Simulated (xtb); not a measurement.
Geometry relaxation, with input and output: CH2ClNSSi (part 3 of 3)

Continued. System: CH2ClNSSi, SMILES S[Si]1(Cl)C=N1. Method: GFN2-xTB (xtb 6.7.1).  The settings are looser than a standard set-up, so the numbers are not reference values.

Geometry of the input (Å):
```
S  -1.5799  -0.3421  1.3561
Si 0.2234  -0.3848  0.3681
Cl 1.5706  -1.7591  1.1905
C  0.8308  0.9033  -0.7745
N  0.2573  -0.0211  -1.4768
H  -2.3168  -0.1627  0.3119
H  1.1844  1.7743  -1.1682
```

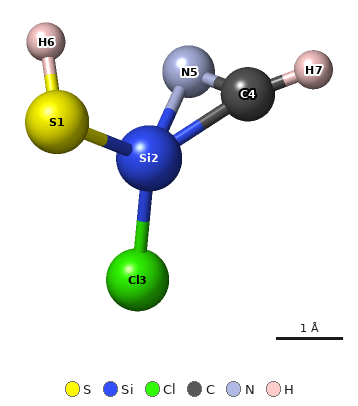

Fig. 1: The geometry at step 2 of the log (ball-and-stick view, seen at a tilt; atoms are numbered from 1 in the order of the input).

**Output, continued**
```
           -------------------------------------------------
          |                Numerical Hessian                |
           -------------------------------------------------
step length          :   0.00500
SCC accuracy         :   0.30000
Hessian scale factor :   1.00000
frozen atoms in %    :   0.00000    0
RMS gradient         :   0.00248 !! INCOMPLETELY OPTIMIZED GEOMETRY !!
estimated CPU  time      0.01 min

writing file <hessian>.

 projected vibrational frequencies (cm⁻¹)
eigval :       -0.00    -0.00    -0.00    -0.00     0.00     0.00
eigval :      112.47   140.12   155.03   161.61   207.72   418.94
eigval :      585.99   647.77   726.71   736.31   867.25  1083.08
eigval :     1552.70  2456.67  3048.19
           -------------------------------------------------
          |                Property Printout                |
           -------------------------------------------------

    * Orbital Energies and Occupations

         #    Occupation            Energy/Eh            Energy/eV
      -------------------------------------------------------------
         1        2.0000           -1.0818464             -29.4385
         2        2.0000           -0.7742697             -21.0690
         3        2.0000           -0.7098448             -19.3159
         4        2.0000           -0.6069080             -16.5148
         5        2.0000           -0.5621851             -15.2978
         6        2.0000           -0.5119267             -13.9302
         7        2.0000           -0.5005368             -13.6203
         8        2.0000           -0.4930558             -13.4167
         9        2.0000           -0.4706989             -12.8084
        10        2.0000           -0.4644324             -12.6378
        11        2.0000           -0.4633582             -12.6086
        12        2.0000           -0.4464335             -12.1481
        13        2.0000           -0.4092542             -11.1364
        14        2.0000           -0.3661250              -9.9628 (HOMO)
        15                         -0.2866029              -7.7989 (LUMO)
        16                         -0.2334364              -6.3521
        17                         -0.2210416              -6.0148
        18                         -0.1810109              -4.9256
        19                         -0.1341646              -3.6508
        20                         -0.1166808              -3.1750
        21                         -0.0530760              -1.4443
        22                         -0.0321456              -0.8747
        23                         -0.0213186              -0.5801
        24                         -0.0155451              -0.4230
        25                         -0.0066549              -0.1811
       ...                                ...                  ...
        37                          0.8052081              21.9108
      -------------------------------------------------------------
                  HL-Gap            0.0795221 Eh            2.1639 eV
             Fermi-level           -0.3263639 Eh           -8.8808 eV

     #   Z          covCN         q      C6AA      α(0)
     1  16 s        1.800    -0.305   154.290    20.907
     2  14 si       3.380     0.514   108.456    20.608
     3  17 cl       0.805    -0.166   104.257    15.620
     4   6 c        2.719    -0.008    28.187     8.691
     5   7 n        1.727    -0.283    28.104     7.843
     6   1 h        0.923     0.177     1.225     1.731
     7   1 h        0.926     0.072     2.063     2.246

 Mol. C6AA /au·bohr⁶  :       2111.460354
 Mol. C8AA /au·bohr⁸  :      90908.440600
 Mol. α(0) /au        :         77.646187

Wiberg/Mayer (AO) data.
largest (>0.10) Wiberg bond orders for each atom

 ---------------------------------------------------------------------------
     #   Z sym  total        # sym  WBO       # sym  WBO       # sym  WBO
 ---------------------------------------------------------------------------
     1  16 s    2.118 --     6 h    0.951     2 si   0.942
     2  14 si   3.987 --     3 cl   1.085     5 n    1.006     1 s    0.942
                             4 c    0.906
     3  17 cl   1.292 --     2 si   1.085
     4   6 c    3.871 --     5 n    1.898     7 h    0.945     2 si   0.906
     5   7 n    3.043 --     4 c    1.898     2 si   1.006
     6   1 h    0.969 --     1 s    0.951
     7   1 h    0.995 --     4 c    0.945
 ---------------------------------------------------------------------------

Topologies differ in total number of bonds
Writing topology from bond orders to xtbtopo.mol

molecular dipole:
                 x           y           z       tot (Debye)
 q only:       -0.070       0.504      -0.115
   full:        0.342       0.389       0.018       1.316
molecular quadrupole (traceless):
                xx          xy          yy          xz          yz          zz
 q only:        2.095       2.549       1.625       1.672       1.010      -3.720
  q+dip:        1.796       2.136       4.392       3.773      -1.385      -6.188
   full:        3.488       1.095       3.167       3.575      -1.300      -6.655

           -------------------------------------------------
          |                Geometry Summary                 |
           -------------------------------------------------

      molecular mass/u    :      123.6365443
   center of mass at/Å    :        0.1951150      -0.5822728       0.5233964
  moments of inertia/u·Å² :        0.1708964E+03   0.2232057E+03   0.3679841E+03
rotational constants/cm⁻¹ :        0.9864239E-01   0.7552510E-01   0.4581076E-01

 * 7 selected distances

     #   Z          #   Z                                           value/Å
     1  16 s        2  14 si                                      2.1358054 (max)
     2  14 si       3  17 cl                                      1.9954638
Molecule has no symmetry elements
It seems to be the C1 point group
     2  14 si       4   6 c                                       1.8260210
     2  14 si       5   7 n                                       1.7974589
     4   6 c        5   7 n                                       1.2918450
     1  16 s        6   1 h                                       1.3258955
     4   6 c        7   1 h                                       1.0775776 (min)

 * 7 distinct bonds (by element types)

   Z      Z             #   av. dist./Å        max./Å        min./Å
   1 H    6 C           1     1.0775776     1.0775776     1.0775776
   6 C    7 N           1     1.2918450     1.2918450     1.2918450
   6 C   14 Si          1     1.8260210     1.8260210     1.8260210
   7 N   14 Si          1     1.7974589     1.7974589     1.7974589
   1 H   16 S           1     1.3258955     1.3258955     1.3258955
  14 Si  16 S           1     2.1358054     2.1358054     2.1358054
  14 Si  17 Cl          1     1.9954638     1.9954638     1.9954638

           -------------------------------------------------
          |               Frequency Printout                |
           -------------------------------------------------
 projected vibrational frequencies (cm⁻¹)
eigval :       -0.00    -0.00    -0.00    -0.00     0.00     0.00
eigval :      112.47   140.12   155.03   161.61   207.72   418.94
eigval :      585.99   647.77   726.71   736.31   867.25  1083.08
eigval :     1552.70  2456.67  3048.19
 reduced masses (amu)
   1: 22.02   2: 22.15   3: 29.71   4: 30.29   5: 32.73   6: 23.37   7: 20.11   8: 24.17
   9: 13.45  10: 20.28  11: 13.84  12: 28.24  13: 29.34  14: 12.54  15:  4.20  16:  2.75
  17: 17.12  18:  7.69  19: 12.98  20:  1.95  21:  1.98
 IR intensities (km·mol⁻¹)
   1:  0.18   2:  0.07   3:  0.16   4:  0.22   5:  0.05   6:  0.01   7:  9.67   8:  3.42
   9: 37.39  10: 36.15  11:  9.83  12:  5.29  13:107.24  14: 25.65  15: 84.33  16:  2.05
  17:122.29  18: 14.02  19: 89.64  20: 63.80  21: 30.99
 Raman intensities (Ä⁴*amu⁻¹)
   1:  0.00   2:  0.00   3:  0.00   4:  0.00   5:  0.00   6:  0.00   7:  0.00   8:  0.00
   9:  0.00  10:  0.00  11:  0.00  12:  0.00  13:  0.00  14:  0.00  15:  0.00  16:  0.00
  17:  0.00  18:  0.00  19:  0.00  20:  0.00  21:  0.00
 output can be read by thermo (or use thermo option).
 writing <g98.out> molden fake output.
 recommended (thermochemical) frequency scaling factor: 1.0
           -------------------------------------------------
          |             Thermodynamic Functions             |
           -------------------------------------------------

c1  symmetry found (for desy threshold:  0.10E+00) used in thermo

          ...................................................
          :                      SETUP                      :
          :.................................................:
          :  # frequencies                          15      :
          :  # imaginary freq.                       0      :
          :  linear?                             false      :
          :  only rotor calc.                    false      :
          :  symmetry                               c1      :
          :  rotational number                       1      :
          :  scaling factor                  1.0000000      :
          :  rotor cutoff                   50.0000000 cm⁻¹ :
          :  imag. cutoff                  -20.0000000 cm⁻¹ :
          :.................................................:

    mode    ω/cm⁻¹     T·S(HO)/kcal·mol⁻¹    T·S(FR)/kcal·mol⁻¹   T·S(vib)
   ------------------------------------------------------------------------
       1    112.47    -0.96180 ( 96.24%)    -0.81623 (  3.76%)    -0.95632
       2    140.12    -0.83547 ( 98.40%)    -0.75113 (  1.60%)    -0.83412
       3    155.03    -0.77803 ( 98.93%)    -0.72119 (  1.07%)    -0.77743
       4    161.61    -0.75459 ( 99.09%)    -0.70889 (  0.91%)    -0.75417
       5    207.72    -0.61527 ( 99.67%)    -0.63456 (  0.33%)    -0.61534
   ------------------------------------------------------------------------

   temp. (K)  partition function   enthalpy   heat capacity  entropy
                                   cal/mol     cal/K/mol   cal/K/mol   J/K/mol
 298.15  VIB   37.4                 2551.644     15.266     15.728
         ROT  0.286E+06              888.752      2.981     27.950
         INT  0.107E+08             3440.396     18.247     43.678
         TR   0.133E+28             1481.254      4.968     40.332
         TOT                        4921.6500    23.2152    84.0102   351.4987

       T/K    H(0)-H(T)+PV         H(T)/Eh          T*S/Eh         G(T)/Eh
   ------------------------------------------------------------------------
    298.15    0.784315E-02    0.372328E-01    0.399160E-01   -0.268317E-02
   ------------------------------------------------------------------------

         :::::::::::::::::::::::::::::::::::::::::::::::::::::
         ::                  THERMODYNAMIC                  ::
         :::::::::::::::::::::::::::::::::::::::::::::::::::::
         :: total free energy         -15.568325318946 Eh   ::
         ::.................................................::
         :: total energy              -15.565642145983 Eh   ::
         :: zero point energy           0.029389632828 Eh   ::
         :: G(RRHO) w/o ZPVE           -0.032072805792 Eh   ::
         :: G(RRHO) contrib.           -0.002683172963 Eh   ::
         :::::::::::::::::::::::::::::::::::::::::::::::::::::

optimized geometry written to: xtbopt.coord

           -------------------------------------------------
          | TOTAL ENERGY              -15.565642145983 Eh   |
          | TOTAL ENTHALPY            -15.528409364674 Eh   |
          | TOTAL FREE ENERGY         -15.568325318946 Eh   |
          | GRADIENT NORM               0.002481667364 Eh/α |
          | HOMO-LUMO GAP               2.163905943834 eV   |
           -------------------------------------------------
########################################################################
[WARNING] Runtime exception occurred
-1- hessian_numhess: Hessian on incompletely optimized geometry!
########################################################################

------------------------------------------------------------------------
------------------------------------------------------------------------
 total:
 *  cpu-time:     0 d,  0 h,  0 min,  0.797 sec
 * ratio c/w:     0.861 speedup
 SCF:
 *  cpu-time:     0 d,  0 h,  0 min,  0.024 sec
 * ratio c/w:     0.765 speedup
 ANC optimizer:
 *  cpu-time:     0 d,  0 h,  0 min,  0.097 sec
 * ratio c/w:     0.880 speedup
 analytical hessian:
 *  cpu-time:     0 d,  0 h,  0 min,  0.646 sec
 * ratio c/w:     0.874 speedup
```

**File vibspectrum**
```
$vibrational spectrum
#  mode     symmetry     wave number   IR intensity    selection rules
#                         cm**(-1)      (km*mol⁻¹)        IR
     1                      -0.00         0.00000          -
     2                      -0.00         0.00000          -
     3                      -0.00         0.00000          -
     4                      -0.00         0.00000          -
     5                       0.00         0.00000          -
     6                       0.00         0.00000          -
     7        a            112.47         9.67000         YES
     8        a            140.12         3.41724         YES
     9        a            155.03        37.38987         YES
    10        a            161.61        36.14933         YES
    11        a            207.72         9.83204         YES
    12        a            418.94         5.28650         YES
    13        a            585.99       107.24459         YES
    14        a            647.77        25.65016         YES
    15        a            726.71        84.32525         YES
    16        a            736.31         2.04920         YES
    17        a            867.25       122.29011         YES
    18        a           1083.08        14.02045         YES
    19        a           1552.70        89.63610         YES
    20        a           2456.67        63.80306         YES
    21        a           3048.19        30.98654         YES
$end
```

**Standard error**
```
normal termination of xtb
```

**Trajectory as extended XYZ (Å, eV, eV/Å), 5 frames, from step=0 to step=4**
```
7
Properties=species:S:1:pos:R:3 step=0 energy=-423.27872
S    -1.5799   -0.3421    1.3561
Si    0.2234   -0.3848    0.3681
Cl    1.5706   -1.7591    1.1905
C     0.8308    0.9033   -0.7745
N     0.2573   -0.0211   -1.4768
H    -2.3168   -0.1627    0.3119
H     1.1844    1.7743   -1.1682
7
Properties=species:S:1:pos:R:3 step=1 energy=-423.52711
S    -1.6168   -0.3352    1.3810
Si    0.2763   -0.4208    0.3618
Cl    1.5646   -1.7309    1.1579
C     0.7996    0.9102   -0.7724
N     0.2600   -0.0478   -1.4479
H    -2.3413   -0.1637    0.3041
H     1.2273    1.7961   -1.1772
7
Properties=species:S:1:pos:R:3 step=2 energy=-423.55536
S    -1.6034   -0.3132    1.3797
Si    0.2749   -0.4340    0.3593
Cl    1.5597   -1.7258    1.1431
C     0.7886    0.9078   -0.7664
N     0.2562   -0.0667   -1.4224
H    -2.3272   -0.1676    0.2853
H     1.2210    1.8075   -1.1714
7
Properties=species:S:1:pos:R:3 step=3 energy=-423.56219
S    -1.5946   -0.2905    1.3716
Si    0.2777   -0.4418    0.3532
Cl    1.5696   -1.7411    1.1444
C     0.7923    0.9061   -0.7650
N     0.2587   -0.0786   -1.4067
H    -2.3341   -0.1679    0.2772
H     1.2000    1.8218   -1.1674
7
Properties=species:S:1:pos:R:3 step=4 energy=-423.56270
S    -1.5921   -0.2916    1.3746
Si    0.2751   -0.4434    0.3487
Cl    1.5644   -1.7398    1.1479
C     0.7894    0.9086   -0.7657
N     0.2600   -0.0774   -1.4110
H    -2.3279   -0.1691    0.2784
H     1.2009    1.8207   -1.1657
```

**Key numbers**

| quantity | value |
| --- | --- |
| outcome | converged |
| electrons treated | 28 |
| total energy | −15.565642 hartree |
| dispersion energy | −0.005964 hartree |
| basis functions | 40 |
| HOMO | −9.96 eV |
| LUMO | −7.80 eV |
| zero-point energy | 0.029390 hartree |
| dipole moment | 1.32 D |
| wavenumbers, lowest and highest | 112 and 3048 cm⁻¹ |
| hardware | 1 thread of Intel Xeon @ 2.50GHz (Skylake/Cascade Lake), 189 GiB of memory available, shared host |
| wall time | 1.1 s |
| peak memory | 0.07 GiB |

**Remarks**

Settings noted for this run: method = gfn2-xtb; task = optfreq; opt_level = loose; x = {}; partner = base. These settings are looser than, or depart from, a standard set-up, so the numbers are not reference values for this system. Notes on the run: -1- hessian_numhess: Hessian on incompletely optimized geometry!.
